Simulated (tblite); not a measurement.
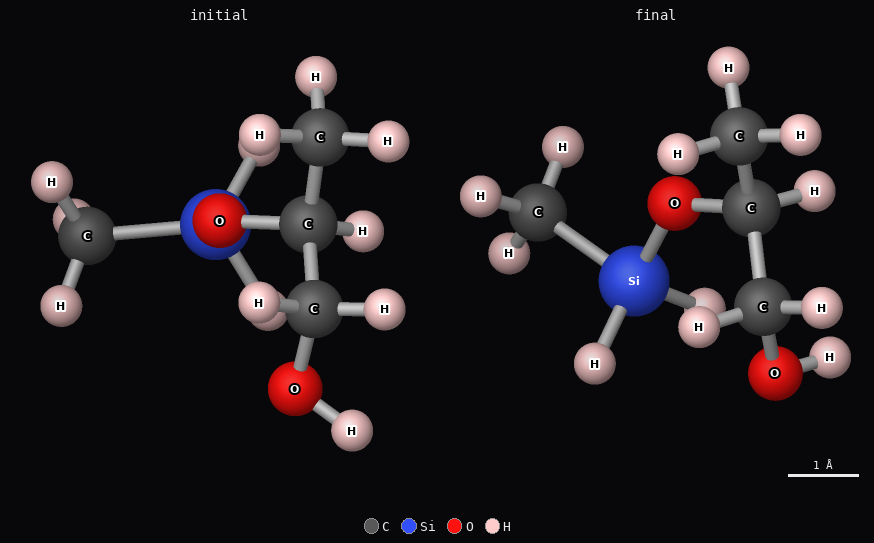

The structure of C4H12O2Si before (left) and after (right) a relaxation, at one scale.

A ball-and-stick model, seen from a free direction.

Level of theory: tblite 0.8.0, GFN2-xTB geometry optimisation, gas phase. 

**What changed between the two?**

The largest move after the best rigid fit is that of an H atom, 2.34 Å. Largest moves by element: H 2.34 Å, Si 0.93 Å, O 0.88 Å, C 0.41 Å. Some distances before and after: H–O 1.014 → 0.964 Å, O–Si 1.676 → 1.626 Å, C–H 1.125 → 1.085 Å, H–Si 1.495 → 1.463 Å. Bond angles that change, for instance: Si–O–C 115.9° → 129.9°, Si–C–H 103.9° → 112.1°, O–Si–H 107.1° → 113.7°. Among other motions, groups turn about C–O by about 85°, C–O by about 65°. The energy falls by 64.0 kJ/mol in 204 geometry steps. Cost: 2.5 s on 1 thread of Arm Neoverse N1, on a shared host.
